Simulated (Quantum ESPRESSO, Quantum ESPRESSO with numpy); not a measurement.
# Band extrema and thermoelectric coefficients of Ag3SF (invented, antiperovskite type), part 7 of 7

Aim: where do the bands of Ag3SF (invented, antiperovskite type) have their extrema, how heavy are electrons and holes, and what Seebeck coefficient follows?

Quantum ESPRESSO 7.5; DFT PBEsol, scalar-relativistic, plane waves, GBRV ultrasoft pseudopotentials.

So far. Step 6 (Bands along a path): On this path the gap is indirect, 1.63 eV, with the valence top at M and the conduction bottom at Γ. The least direct gap is 2.43 eV. Step 7 (Effective masses): The refined gap is 1.626 eV, within a few meV of the value on the ground-state mesh.

## 8. Boltzmann transport at constant relaxation time (continued)

Rigid bands, constant relaxation time; rows that the mesh does not resolve are left out; x, y and z agree. Transport, by row, the first 40 of 48 rows:

| T (K) | doping (cm^-3, + holes) | mu - E_VBM (eV) | S x (uV/K) | sigma/tau x (1/(Ω m s)) | kappa_e/tau x (W/(m K s)) | S² sigma/tau x (W/(m K² s)) | R_H, B along z (cm³/C) | Lorenz number (1e-8 V²/K²) | conductivity mass (m_e) | minority/majority carriers | mean S with tau ~ 1/DOS (uV/K) |
| --- | --- | --- | --- | --- | --- | --- | --- | --- | --- | --- | --- |
| 300 | -1.00e21 | 2.309 | -17.5 | 3.96e19 | 3.00e14 | 1.21e10 | -0.00508 | 2.53 | 0.712 | 1.70e-39 | 17.5 |
| 300 | -3.00e20 | 1.991 | -28.3 | 1.66e19 | 1.19e14 | 1.32e10 | -0.0205 | 2.41 | 0.511 | 1.20e-33 | -8.5 |
| 300 | -1.00e20 | 1.811 | -55.2 | 6.35e18 | 4.37e13 | 1.93e10 | -0.0622 | 2.3 | 0.444 | 4.00e-30 | -29.6 |
| 300 | -3.00e19 | 1.705 | -112.6 | 2.02e18 | 1.27e13 | 2.56e10 | -0.208 | 2.1 | 0.419 | 8.00e-28 | -79.6 |
| 300 | -1.00e19 | 1.651 | -188.1 | 6.84e17 | 3.97e12 | 2.42e10 | -0.624 | 1.94 | 0.412 | 1.90e-26 | -149 |
| 300 | -3.00e18 | 1.611 | -284.4 | 2.06e17 | 1.15e12 | 1.67e10 | -2.08 | 1.86 | 0.411 | 3.10e-25 | -241.1 |
| 300 | -1.00e18 | 1.579 | -376.9 | 6.87e16 | 3.79e11 | 9.76e9 | -6.24 | 1.84 | 0.41 | 3.10e-24 | -332.2 |
| 300 | -1.00e17 | 1.519 | -574.2 | 6.87e15 | 3.77e10 | 2.27e9 | -62.4 | 1.83 | 0.41 | 3.20e-22 | -528.9 |
| 300 | 1.00e17 | 0.2394 | 998.9 | 1.19e15 | 5.21e9 | 1.19e9 | 66.4 | 1.46 | 2.37 | 3.30e-22 | 971.4 |
| 300 | 1.00e18 | 0.1799 | 800.4 | 1.19e16 | 5.21e10 | 7.61e9 | 6.64 | 1.46 | 2.37 | 3.30e-24 | 773 |
| 300 | 3.00e18 | 0.1515 | 705.8 | 3.56e16 | 1.56e11 | 1.78e10 | 2.21 | 1.46 | 2.37 | 3.60e-25 | 678.4 |
| 300 | 1.00e19 | 0.1203 | 602.1 | 1.19e17 | 5.21e11 | 4.30e10 | 0.663 | 1.46 | 2.37 | 3.30e-26 | 574.8 |
| 300 | 3.00e19 | 0.0917 | 507.5 | 3.56e17 | 1.56e12 | 9.17e10 | 0.221 | 1.46 | 2.38 | 3.60e-27 | 480.6 |
| 300 | 1.00e20 | 0.0601 | 404.2 | 1.18e18 | 5.21e12 | 1.93e11 | 0.0662 | 1.47 | 2.38 | 3.20e-28 | 378.4 |
| 300 | 3.00e20 | 0.0301 | 310.6 | 3.51e18 | 1.56e13 | 3.39e11 | 0.0219 | 1.48 | 2.41 | 3.30e-29 | 288.2 |
| 300 | 1.00e21 | -0.0064 | 210.2 | 1.14e19 | 5.23e13 | 5.02e11 | 0.00645 | 1.53 | 2.48 | 2.40e-30 | 197.7 |
| 600 | -1.00e21 | 2.29 | -41.5 | 3.94e19 | 6.44e14 | 6.79e10 | -0.00512 | 2.72 | 0.715 | 1.60e-19 | 24.8 |
| 600 | -3.00e20 | 1.983 | -56.3 | 1.62e19 | 2.24e14 | 5.16e10 | -0.0204 | 2.3 | 0.52 | 2.00e-16 | -19.9 |
| 600 | -1.00e20 | 1.798 | -104.5 | 6.16e18 | 7.77e13 | 6.72e10 | -0.0623 | 2.1 | 0.457 | 2.20e-14 | -64.1 |
| 600 | -3.00e19 | 1.678 | -184.3 | 1.95e18 | 2.25e13 | 6.62e10 | -0.208 | 1.92 | 0.434 | 7.30e-13 | -139.2 |
| 600 | -1.00e19 | 1.603 | -271 | 6.58e17 | 7.31e12 | 4.84e10 | -0.625 | 1.85 | 0.428 | 9.40e-12 | -223.6 |
| 600 | -3.00e18 | 1.534 | -371.9 | 1.98e17 | 2.17e12 | 2.74e10 | -2.08 | 1.82 | 0.426 | 1.20e-10 | -323.3 |
| 600 | -1.00e18 | 1.476 | -465.7 | 6.62e16 | 7.20e11 | 1.44e10 | -6.25 | 1.81 | 0.425 | 1.10e-9 | -416.8 |
| 600 | -1.00e17 | 1.356 | -663.7 | 6.63e15 | 7.19e10 | 2.92e9 | -62.5 | 1.81 | 0.425 | 1.10e-7 | -614.7 |
| 600 | 1.00e17 | 0.5283 | 1061 | 1.06e15 | 8.33e9 | 1.19e9 | 59.5 | 1.32 | 2.67 | 1.10e-7 | 1061 |
| 600 | 1.00e18 | 0.4092 | 862.2 | 1.06e16 | 8.33e10 | 7.84e9 | 5.95 | 1.32 | 2.67 | 1.10e-9 | 862.8 |
| 600 | 3.00e18 | 0.3524 | 767.5 | 3.16e16 | 2.50e11 | 1.86e10 | 1.98 | 1.32 | 2.67 | 1.20e-10 | 768.1 |
| 600 | 1.00e19 | 0.2901 | 663.8 | 1.06e17 | 8.33e11 | 4.65e10 | 0.595 | 1.32 | 2.67 | 1.10e-11 | 664.4 |
| 600 | 3.00e19 | 0.2331 | 569.1 | 3.16e17 | 2.50e12 | 1.02e11 | 0.198 | 1.32 | 2.67 | 1.20e-12 | 569.8 |
| 600 | 1.00e20 | 0.1704 | 465.4 | 1.05e18 | 8.34e12 | 2.28e11 | 0.0593 | 1.32 | 2.68 | 1.10e-13 | 466.3 |
| 600 | 3.00e20 | 0.1121 | 370.8 | 3.15e18 | 2.51e13 | 4.33e11 | 0.0197 | 1.33 | 2.69 | 1.20e-14 | 372.5 |
| 600 | 1.00e21 | 0.0446 | 267.4 | 1.04e19 | 8.50e13 | 7.42e11 | 0.00581 | 1.37 | 2.72 | 9.70e-16 | 271.1 |
| 900 | -1.00e21 | 2.263 | -68.3 | 3.91e19 | 1.02e15 | 1.83e11 | -0.00517 | 2.89 | 0.721 | 9.40e-13 | 21.3 |
| 900 | -3.00e20 | 1.966 | -85.7 | 1.57e19 | 3.26e14 | 1.15e11 | -0.0204 | 2.3 | 0.538 | 1.40e-10 | -33 |
| 900 | -1.00e20 | 1.774 | -145.2 | 5.91e18 | 1.08e14 | 1.25e11 | -0.0624 | 2.03 | 0.477 | 5.10e-9 | -93.9 |
| 900 | -3.00e19 | 1.635 | -233.5 | 1.86e18 | 3.16e13 | 1.01e11 | -0.209 | 1.89 | 0.455 | 1.00e-7 | -180.7 |
| 900 | -1.00e19 | 1.535 | -323.4 | 6.28e17 | 1.04e13 | 6.57e10 | -0.626 | 1.84 | 0.449 | 1.10e-6 | -269.7 |
| 900 | -3.00e18 | 1.437 | -425.5 | 1.89e17 | 3.11e12 | 3.42e10 | -2.09 | 1.82 | 0.447 | 1.30e-5 | -371.4 |
| 900 | -1.00e18 | 1.35 | -519.6 | 6.32e16 | 1.04e12 | 1.71e10 | -6.26 | 1.83 | 0.446 | 1.20e-4 | -465.5 |
| 900 | -1.00e17 | 1.172 | -712.7 | 6.41e15 | 1.56e11 | 3.25e9 | -61.6 | 2.71 | 0.445 | 0.012 | -662.5 |

Mean of the diagonal. Table of Seebeck coefficient by p-type doping:

```csv
p-type doping (cm^-3),300 K (μV/K),600 K (μV/K),900 K (μV/K)
1.0e17,999,1061,934
1.0e18,800,862,890
3.0e18,706,768,797
1.0e19,602,664,694
3.0e19,508,569,599
1.0e20,404,465,495
3.0e20,311,371,400
1.0e21,210,267,296
```

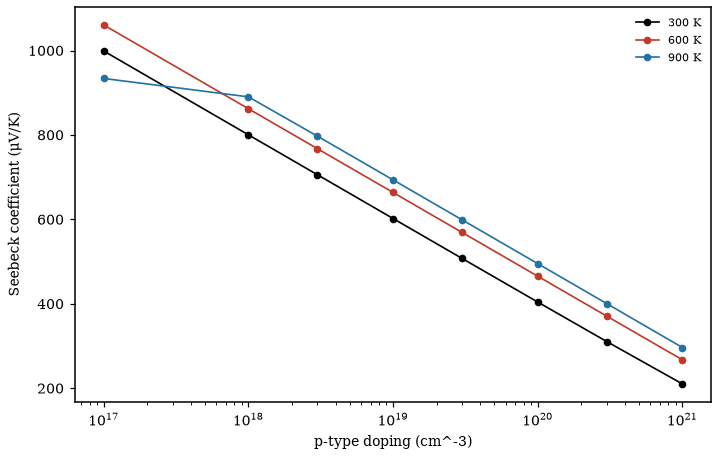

Seebeck coefficient, plotted against p-type doping.

The density of states has structure finer than the step of the table below, so its rows give means over 0.25 eV, whole bins alone (the curve runs from -1.5 to 3.12 eV). Peaks (eV: height): -0.720: 17.7, -0.040: 8.35, 2.780: 3.25.

The density of states by energy, zero at the valence-band maximum; means over each step:

```csv
energy (eV),density of states (states/eV/cell)
-1.25,2.54
-1.00,2.72
-0.75,9.90
-0.50,6.17
-0.25,5.77
0.00,3.15
0.25,0
0.50,0
0.75,0
1.00,0
1.25,0
1.50,2.9e-4
1.75,0.0614
2.00,0.147
2.25,0.291
2.50,1.03
2.75,2.29
```

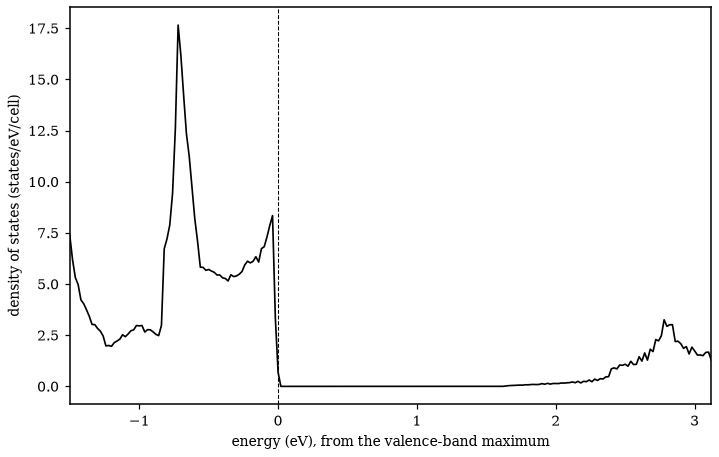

Density of states against energy.

Settings: bands on 12×12×12 points, 599 star functions (5 a point), sums on 77×77×77; no shift of the gap.

The thermal density-of-states mass of electrons, 0.41 mₑ, agrees with 0.39 mₑ from the curvature and the valley count.

## 9. Results

| Item | Value |
| --- | --- |
| gap | 1.626 eV, indirect |
| valence-band maximum | M |
| conduction-band minimum | Γ |
| electron masses (mₑ) | 0.394, 0.394, 0.394 |
| hole valleys | 3 |
| hole masses along [100], from the top branch down (mₑ) | 16.2, 16.2 |
| hole masses along [111], from the top branch down (mₑ) | 2.56, 0.621 |
| Seebeck coefficient at 300 K, n-type 1e19 cm⁻³ (x, y, z) | -188, -188, -188 µV/K |
| Seebeck coefficient at 300 K, p-type 1e19 cm⁻³ (x, y, z) | 602, 602, 602 µV/K |

**Reading.** Ag3SF (invented, antiperovskite type) has an indirect gap of 1.63 eV at this level, from M to Γ, with conductivity masses of 0.39 mₑ (from the curvature) for electrons and 2.4 mₑ (thermal average) for holes. The conduction valley is nearly isotropic. The valence top is 2-fold degenerate, so holes have several branches whose masses depend on direction. At 1e20 cm⁻³ and 300 K the power factor over τ is larger for holes, by a factor of 10; equal relaxation times are assumed, which favours heavy bands. Between 1e17 and 1e18 cm⁻³ the Seebeck coefficient of holes falls by 198 µV/K, the (k/e) ln 10 = 198 µV/K a decade of a non-degenerate gas. At 300 K and 1e18 cm⁻³ the holes give a Lorenz number of 1.46e-8 V²/K², against 1.86e-8 for one parabolic band: bands that are flat along one direction or narrow against kT pull it down (1.49e-8 in two dimensions). Semilocal functionals usually give gaps that are too small, and light masses that are too light along with them. Spin–orbit coupling is left out, which can shift and split bands of the heavier elements. The structure was built on a prototype and is not known to exist; its stability against other structures was not tested. An elastic constant combination is negative: this structure is mechanically unstable.

Measured cost of this study's runs, whether or not they are used above (Quantum ESPRESSO's pw.x, PBEsol, Ag3SF, 5 atoms, cutoff 45 Ry), all on 4 MPI ranks of AMD EPYC 9R14 (Zen 4), shared host:

| run | k-mesh | dense mesh | runs | wall time |
| --- | --- | --- | --- | --- |
| SCF | 4×4×4 | – | 1 | 25 s |
| cell relaxation | 6×6×6 | – | 1 | 4.7 min |
| SCF | 6×6×6 | – | 1 | 17 s |
| states at fixed density | 12×12×12 | 12×12×12 | 1 | 20 s |
| bands at fixed density | – | – | 2 | 13 to 46 s each |

Each time is that of one step. Some steps read the files of earlier runs, which need not all be listed here.

[Launcher and loader lines and one remark on files are left out of these logs.]

[Logs are printed without paths, hosts, clocks, repeated set-up lines and the standing remarks that a program may print on its own settings, such as how far it seeks lower states.]

[Hosts, paths, dates, database ids (printed as entryN), source tags and the programs' standing remarks are cut or masked in the printed files.]
